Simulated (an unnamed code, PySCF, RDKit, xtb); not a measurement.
**BSi2H5O2: from the formula to a structure**

Task: start from the formula BSi2H5O2, draw up candidate structures, narrow them down in stages, and characterise the one that lies lowest at 298.15 K.

Plan: many cheap relaxations first (GFN2-xTB), then density-functional screening, relaxation at PBE0-D3(BJ)/def2-SVP, vibrations and a final energy. The numbers are computed, not measured.

7 further runs of the same task are left out: 7 set aside as unsound or not needed.

**1. Possible bonding patterns**

A program enumerates the bonding patterns with one Lewis structure each (two rings at most, one unusual centre or charged pair), with their diastereomers. O–O, O–halogen and N–halogen bonds and N–N–N chains are not drawn. That gives 72 candidates.

c029 B[Si@]1(O)O[SiH2]1; c040 O=[SiH]BO[SiH3]; c044 O/[SiH]=B/O[SiH3]; c061 OBO[SiH]=[SiH2]; c073 O[SiH](O)B=[SiH2]; c084 O[Si@@H]1OB[SiH2]1; c169 B[Si@@H]1O[Si@@H]1O; c174 O[Si@@H]1OB1[SiH3]; c210 O=B[SiH2][SiH2]O; c216 O=BO[SiH2][SiH3]; c237 OB[Si](O)=[SiH2]; c240 O/B=[SiH]/[SiH2]O; c257 BO[Si@@H]1O[SiH2]1; c258 [SiH3][SiH]1OBO1; c273 O=[SiH]B(O)[SiH3]; c277 B[Si](=O)O[SiH3]; c290 O[SiH2]OB=[SiH2]; c315 B[SiH]1O[SiH2]O1; c317 O=[SiH][SiH2]BO; c319 BO[Si](=O)[SiH3]; c322 O/B=[SiH]\[SiH2]O; c329 O/[SiH]=B/[SiH2]O; c347 B[SiH2][Si](=O)O; c350 B=[SiH]O[SiH2]O; c356 O=[SiH]OB[SiH3]; c376 BO[Si](O)=[SiH2]; c411 B=[SiH][SiH](O)O; c436 O/B=[Si](/O)[SiH3]; c438 OB1[SiH2][Si@@H]1O; c460 O/[SiH]=B\[SiH2]O; c467 OB1O[SiH2][SiH2]1; c503 O[Si@@H]1BO[SiH2]1; c512 O=[SiH]B[SiH2]O; c553 [SiH3]OB1O[SiH2]1; c566 O[Si@]1([SiH3])BO1; c570 O/B=[Si](\O)[SiH3]; c574 OB(O)[SiH]=[SiH2]; c592 B=[Si](O)O[SiH3]; c598 B[Si@H]1O[Si@@H]1O; c604 O[Si]1(O)B[SiH2]1; and 32 more.

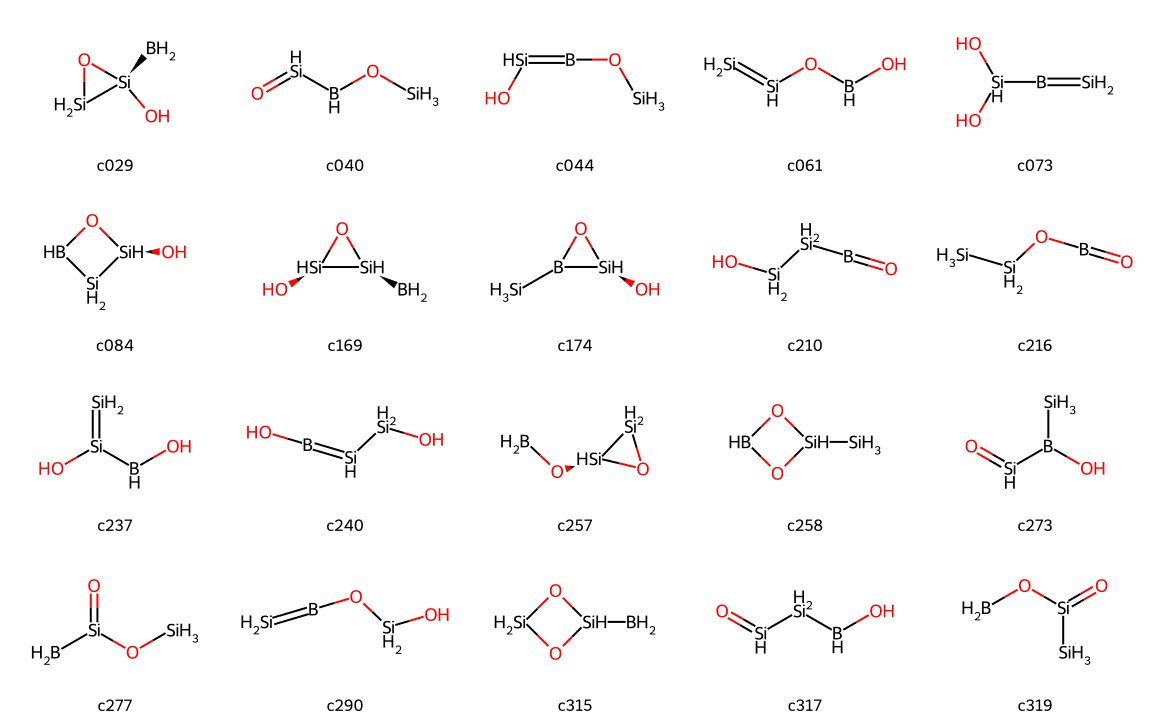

Structural formulas of the candidates (the first 20).

Candidates are built by distance geometry, with a force field where one applies, in up to four conformers (letters a to d). 10 starts with atoms placed at random are added, to find patterns that the rules miss.

**2. Search with GFN2-xTB**

All 128 starts are relaxed the same way. One of them, c257a (enumerated, embedded by distance geometry and UFF), in full:

The input, start.xyz:

```xyz
10
c257a
B      0.494058    -0.064233     1.564223
O      0.823212    -0.165634     0.116144
O      2.703964    -1.577093    -1.425884
Si     2.417545    -0.681988     0.044414
Si     2.718735    -2.881789    -0.287945
H      0.039897    -0.952628     2.158100
H      0.625548     1.000694     2.137018
H      3.490882     0.313948     0.220810
H      1.459327    -3.655809    -0.469750
H      4.044348    -3.437985    -0.136473
```

Launch:

```sh
$ xtb start.xyz --gfn 2 --opt
```

Output, shortened:

```text
* xtb version 6.7.1
[...]
          :  # basis functions                  37          :
[...]
          :  # electrons                        28          :
[...]
          :  Hamiltonian                  GFN2-xTB          :
[...]
          :  net charge                          0          :
          :  unpaired electrons                  0          :
[...]
   *** convergence criteria satisfied after 16 iterations ***
[...]
   *** GEOMETRY OPTIMIZATION CONVERGED AFTER 34 ITERATIONS ***
[...]
   *** convergence criteria satisfied after 3 iterations ***
[...]
         ::                     SUMMARY                     ::
         :::::::::::::::::::::::::::::::::::::::::::::::::::::
         :: total energy             -15.489731444771 Eh    ::
         :: gradient norm              0.000719194029 Eh/a0 ::
         :: HOMO-LUMO gap              2.606436548489 eV    ::
         ::.................................................::
         :: SCC energy               -15.602747155355 Eh    ::
         :: -> isotropic ES            0.095888376723 Eh    ::
         :: -> anisotropic ES         -0.007585415093 Eh    ::
         :: -> anisotropic XC         -0.004295619489 Eh    ::
         :: -> dispersion             -0.006127844366 Eh    ::
         :: repulsion energy           0.113015710583 Eh    ::
         :: add. restraining           0.000000000000 Eh    ::
         :: total charge              -0.000000000000 e     ::
         :::::::::::::::::::::::::::::::::::::::::::::::::::::
[...]
        14        2.0000           -0.3429244              -9.3314 (HOMO)
        15                         -0.2471396              -6.7250 (LUMO)
[...]
          | TOTAL ENERGY              -15.489731444771 Eh   |
          | GRADIENT NORM               0.000719194029 Eh/α |
          | HOMO-LUMO GAP               2.606436548489 eV   |
           -------------------------------------------------
[...]
```

**3. The minima found**

127 of the 128 relaxations converged; 9 ended on a minimum already found. 118 distinct structures remain, the lowest 22 here:

```csv
label,start,SMILES after,spin,energy (kcal/mol),note
c640a,drawn,B1O[SiH2][SiH2]O1,singlet,0.0,
c738a,drawn,B1O[SiH2]O[SiH2]1,singlet,4.5,
c832a,drawn,O=B[SiH2]O[SiH3],singlet,18.6,
c832b,drawn,O=B[SiH2]O[SiH3],singlet,18.7,
c216b,drawn,O=BO[SiH2][SiH3],singlet,23.6,
c653a,drawn,BO[SiH2][SiH]=O,singlet,24.2,
c040a,drawn,O=[SiH]BO[SiH3],singlet,24.8,
c653b,drawn,BO[SiH2][SiH]=O,singlet,24.9,
c319a,drawn,BO[Si](=O)[SiH3],singlet,26.0,
c277a,drawn,B[Si](=O)O[SiH3],singlet,28.7,
c356b,drawn,O=[SiH]OB[SiH3],singlet,30.0,
c774b,drawn,B[SiH2]O[SiH]=O,singlet,32.0,
c774a,drawn,B[SiH2]O[SiH]=O,singlet,32.0,
c258a,drawn,[SiH3][SiH]12[O][BH]1[O]2 ‡,singlet,34.1,bonds changed
c315a,drawn,[BH2][SiH]1[O][SiH2][O]1 ‡,singlet,34.7,
c747a,drawn,[SiH3][B]12[O][SiH2]1[O]2 ‡,singlet,37.3,bonds changed
c553a,drawn,[SiH3]OB1O[SiH2]1,singlet,39.0,
c553b,drawn,[SiH3]OB1O[SiH2]1,singlet,39.5,
c793b,drawn,[SiH3]O[Si@@H]1BO1,singlet,40.0,
c257a,drawn,BO[Si@@H]1O[SiH2]1,singlet,46.5,
c257b,drawn,BO[Si@@H]1O[SiH2]1,singlet,46.7,
c169a,drawn,[OH][SiH]1[BH2][SiH][O]1 ‡,singlet,55.2,bonds changed
```

‡ marks the bonded skeleton alone, with all bonds drawn single: no Lewis structure was assigned that passes a check against the bond lengths.

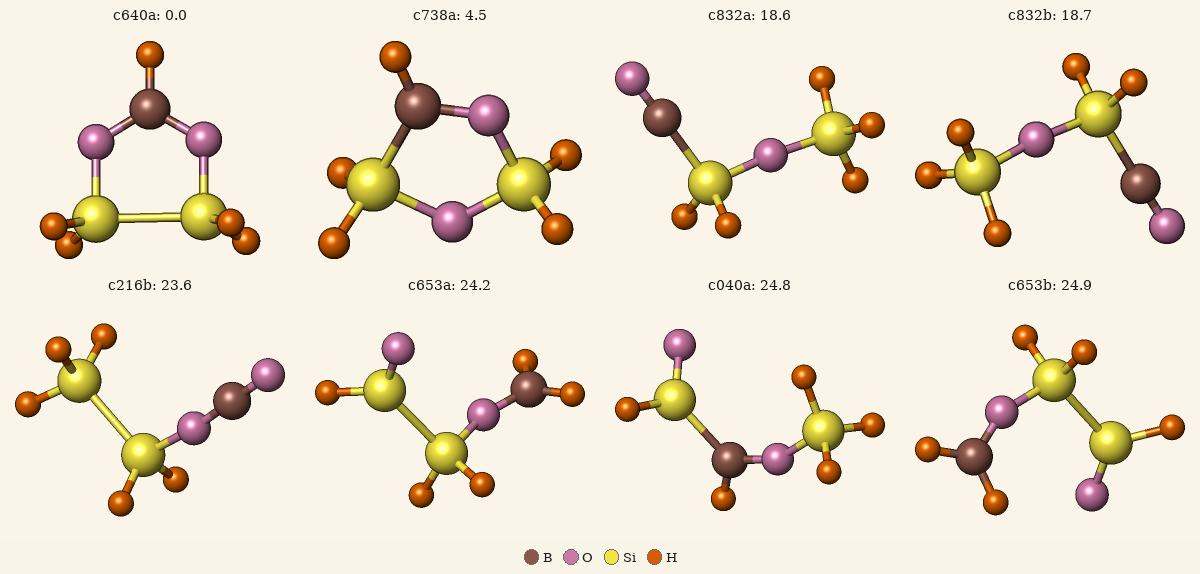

The 8 lowest minima that did not fall apart, with their GFN2-xTB energies in kcal/mol.

**4. Second filter: single points**

A choice of the minima (the low ones first, few conformers of a pattern, up to a cap) and the lowest that fell apart get a single point at r2SCAN-D4/def2-SVP on the tight-binding geometry, and one at HF/STO-3G for comparison. The lowest singlets are also tried as triplets at the same geometry (label ending in t). The first, c640a:

The input, input.yaml:

```yaml
crystal:
  periodic: [false, false, false]
  atoms:
    - symbol: B
      position_ang: [-0.352664, 1.224476, -1.098648]
    - symbol: O
      position_ang: [0.513737, 0.250776, -0.755885]
    - symbol: O
      position_ang: [-1.069435, 1.819305, -0.124267]
    - symbol: Si
      position_ang: [0.692492, -0.210921, 0.823787]
    - symbol: Si
      position_ang: [-0.891184, 1.364093, 1.458510]
    - symbol: H
      position_ang: [-0.479347, 1.546122, -2.217356]
    - symbol: H
      position_ang: [0.357086, -1.636990, 0.808816]
    - symbol: H
      position_ang: [2.114330, 0.017690, 1.095574]
    - symbol: H
      position_ang: [-2.238807, 0.946213, 1.853957]
    - symbol: H
      position_ang: [-0.477061, 2.598420, 2.131111]
basis:
  gaussian:
    orbitals: def2-SVP
hamiltonian:
  xc: r2scan
  dispersion: d4
scf:
  lower_state_search: "off"
output:
  orbitals: {seedname: orbitals}
```

Launch:

```sh
$ dft run input.yaml --threads 2 --pin off --max-ram 4350MiB --events-out events.jsonl --progress --plain --runs-dir runs
```

Output, shortened:

```text
Warning: RAYON_NUM_THREADS=2 ignored (pool sized by the plan → 2); use --threads N
Functional definition: r2SCAN
  name "r2SCAN"
[...]
1122 factors; their error is unknown
[...]
mean field -20598.31763455 eV, -756.9742110287 hartree, gradient 3.1e-6 eV, S^2 0.000000; 0 other end points of the search recorded, 0 dependent functions left out
reference -20598.31764567 eV, -756.9742114373 hartree; 27, 27 occupied and 76, 76 virtual orbitals, 1122 factors
Total energy: -20598.37609977 eV, -756.9763595859 hartree
Checks for a lower state left out: stability, starts, cluster_reference, orbital_swaps, neighbouring_geometries, increment
```

Wall time 2.3 s (2 threads of Intel Xeon Platinum 8259CL at 2.50GHz (Skylake/Cascade Lake), shared host); peak memory 0.14 GiB.

Relative energies in kcal/mol, each column from its lowest structure that stays in one piece:

```csv
label,SMILES,spin,GFN2-xTB,HF/STO-3G,r2SCAN-D4/def2-SVP
c640a,B1O[SiH2][SiH2]O1,singlet,0.0,0.0,0.0
c738a,B1O[SiH2]O[SiH2]1,singlet,4.5,29.7,13.8
c216b,O=BO[SiH2][SiH3],singlet,23.6,32.2,24.6
c832b,O=B[SiH2]O[SiH3],singlet,18.7,56.1,29.4
c832a,O=B[SiH2]O[SiH3],singlet,18.6,56.1,29.5
c653b,BO[SiH2][SiH]=O,singlet,24.9,112.7,75.2
c653a,BO[SiH2][SiH]=O,singlet,24.2,113.0,75.7
c040a,O=[SiH]BO[SiH3],singlet,24.8,119.4,76.5
c738at,B1O[SiH2]O[SiH2]1,triplet,–,–,102.9
c392,[H][H].[OH][B]1[O][SiH]1[SiH] ‡,singlet,139.4,174.6,118.0
c640at,B1O[SiH2][SiH2]O1,triplet,–,–,123.8
c216bt,O=BO[SiH2][SiH3],triplet,–,–,152.9
```

‡ marks the bonded skeleton alone, with all bonds drawn single: no Lewis structure was assigned that passes a check against the bond lengths.

**5. Patterns that tight binding lost**

Some ordinary bonding patterns rearranged or fell apart under GFN2-xTB. Their starts are relaxed at r2SCAN-D4/def2-SVP instead (label ending in r). The first, c438ar:

The input, input.yaml:

```yaml
crystal:
  periodic: [false, false, false]
  atoms:
    - symbol: B
      position_ang: [-0.247210, 0.780937, -0.643703]
    - symbol: O
      position_ang: [-0.759439, 0.987765, -1.988035]
    - symbol: O
      position_ang: [-0.991528, 1.969475, 2.088063]
    - symbol: Si
      position_ang: [0.333871, -0.619003, 0.772060]
    - symbol: Si
      position_ang: [0.327064, 1.426165, 1.140360]
    - symbol: H
      position_ang: [-1.745926, 1.003048, -1.897620]
    - symbol: H
      position_ang: [-0.794169, -1.372675, 1.267488]
    - symbol: H
      position_ang: [1.636269, -1.260391, 0.359233]
    - symbol: H
      position_ang: [1.546895, 2.224745, 1.157646]
    - symbol: H
      position_ang: [-1.176422, 2.824648, 1.756587]
basis:
  gaussian: {orbitals: def2-SVP}
total_charge: 0
hamiltonian: {xc: {name: r2SCAN}, dispersion: d4}
scf: {lower_state_search: off}
relax: {f_tol: 0.01}
output: {orbitals: {seedname: orbitals}}
```

Launch:

```sh
$ dft run input.yaml --threads 2 --pin off --max-ram 4350MiB --events-out events.jsonl --progress --plain --runs-dir runs
```

Output, shortened:

```text
Warning: RAYON_NUM_THREADS=2 ignored (pool sized by the plan → 2); use --threads N
[...]
[... 2 set-up lines as earlier in the session ...]
[...]
1122 factors; their error is unknown
[...]
mean field -20592.88161066 eV, -756.7744408354 hartree, gradient 1.5e-6 eV, S^2 0.000000; 0 other end points of the search recorded, 0 dependent functions left out
[...]
reference -20592.88162119 eV, -756.7744412224 hartree; 27, 27 occupied and 76, 76 virtual orbitals, 1122 factors
[...]
Atom 6 at    -0.668704    -1.747014     0.679103 Å, force    -0.000139    -0.002869    -0.001933 eV/Å
Atom 7 at     1.711233    -1.229575     0.962587 Å, force    -0.000780     0.000099     0.001125 eV/Å
Atom 8 at     1.558540     1.867074     0.960813 Å, force    -0.003179     0.002219    -0.001406 eV/Å
Atom 9 at    -1.508495     2.645180     2.258201 Å, force     0.004223     0.002200     0.000061 eV/Å
Dipole moment:    -0.529292     0.213024    -0.163881 e Å
Checks for a lower state left out: stability, starts, cluster_reference, orbital_swaps, neighbouring_geometries, increment
```

Run time: 1.8 min. Hardware: 2 threads of Intel Xeon Platinum 8259CL at 2.50GHz (Skylake/Cascade Lake), shared host; peak memory 0.16 GiB.

Energies at r2SCAN-D4/def2-SVP after that relaxation, from the lowest structure of the screen (which was not relaxed at this level):

```csv
label,SMILES,spin,energy (kcal/mol)
c438ar,OB1[SiH2][Si@@H]1O,singlet,82.3
```

[end of part 1 of 3]
